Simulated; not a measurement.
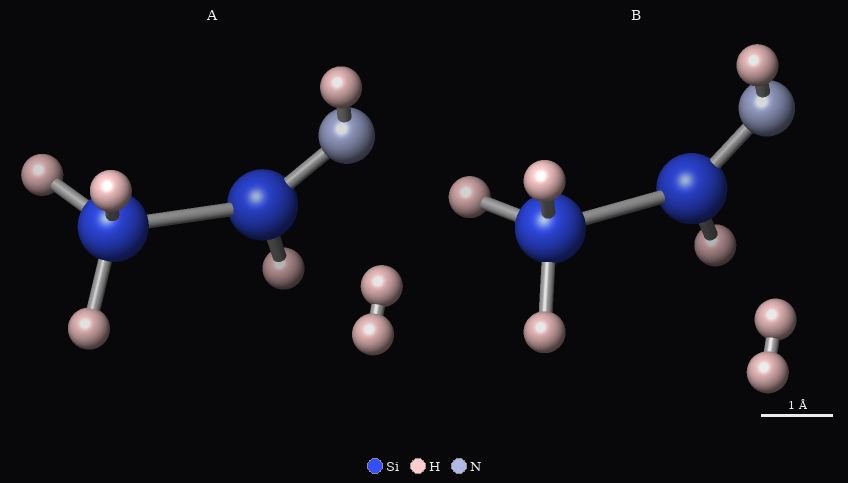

Two geometries of Si$_{2}$NH$_{7}$, drawn at one scale. One is the start of a relaxation, the other its converged end. The picture is a ball-and-stick view, seen face on.

Method: RKS LDA/def2-mTZVP. Settings: no spin polarisation; force threshold 0.03 eV/Å; at most 50 steps.

Question: Which geometry has the lower energy?

Answer: Structure B is the relaxed one. The run was meant to prepare an end point of a later path (reaction) calculation, from a guessed geometry; whether the relaxed structure still is that end point isn't judged here. After 13 accepted moves (14 points after the start) the energy has fallen by 4.96 kcal/mol. Largest force component: 1.9 eV/Å at the start, 0.012 eV/Å at the end. The line search rejected the trial step at point 13 of the run, counted from 0. The largest move after the best rigid fit is that of an H atom, 0.70 Å. Largest moves by element: H 0.70 Å, N 0.41 Å, Si 0.26 Å. Near-neighbour distances that change, for instance: H–H 0.706 → 0.772 Å, Si–Si 2.343 → 2.337 Å, N–Si 1.607 → 1.613 Å.

Limits of the set-up: the start holds two separate molecules, 2.3 Å apart at their closest, whose relative position is a soft coordinate and is computed without a dispersion correction.

The LDA/def2-mTZVP relaxation behind this (10 atoms in its input) took 11 s of wall time on 2 threads of Intel Xeon 6975P-C (Granite Rapids), with a peak memory of 0.17 GiB. Launch command: `dft run input.yaml --threads 2 --pin off --max-ram 3072MiB --backend cpu --events-out ev --progress --plain --runs-dir out`. The host was shared, and the program was a development build.
